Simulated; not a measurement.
# BF2H3S: the cost of one run

Method: RKS revPBE-D4/def2-SVP.

## Step 1: The structure to begin with

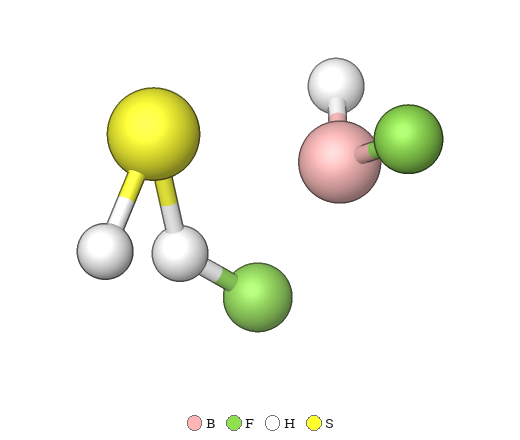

The starting structure, seen from a free direction (boron pink, fluorine green, hydrogen white, sulfur yellow).

Structure file:

```xyz
7

B     0.0000    0.0000    0.0000
F     0.0000    0.0000    1.6700
F     1.1431    0.0000   -0.6600
H    -1.0305    0.0000   -0.5950
S     0.0982    2.0760    0.6906
H     0.6507    2.1151    1.9763
H     0.0504    1.0663    1.6601
```

## Step 2: Pulling towards end A

Springs on the bonds that form and break draw the guess towards this end; the thresholds are loose.

input.yaml

```yaml
crystal:
  periodic: [false, false, false]
  atoms:
    - { symbol: B, position_ang: [0.0, 0.0, 0.0] }
    - { symbol: F, position_ang: [0.0, 0.0, 1.67] }
    - { symbol: F, position_ang: [1.1431, 0.0, -0.66] }
    - { symbol: H, position_ang: [-1.0305, 0.0, -0.595] }
    - { symbol: S, position_ang: [0.0982, 2.076, 0.6906] }
    - { symbol: H, position_ang: [0.6507, 2.1151, 1.9763] }
    - { symbol: H, position_ang: [0.0504, 1.0663, 1.6601] }
basis:
  gaussian: { orbitals: def2-SVP }
hamiltonian:
  xc: revpbe
  dispersion: d4
relax:
  f_tol: 0.15
  max_steps: 25
  restrain:
    - { distance: [0, 4], at: 3.09, k: 30.0 }
    - { distance: [6, 1], at: 2.12, k: 30.0 }
    - { distance: [0, 1], at: 1.32, k: 30.0 }
    - { distance: [6, 4], at: 1.4, k: 30.0 }
output:
  orbitals: {}
```

The run is started by

```
> dft run input.yaml --threads 1 --pin off --max-ram 2048MiB --backend cpu --events-out ev --progress --plain --runs-dir out
```

**Question.** How long does this run take on 1 thread of Arm Neoverse V1, shared host, and how much memory does it need?

About 23 s, with a peak of 0.14 GiB.
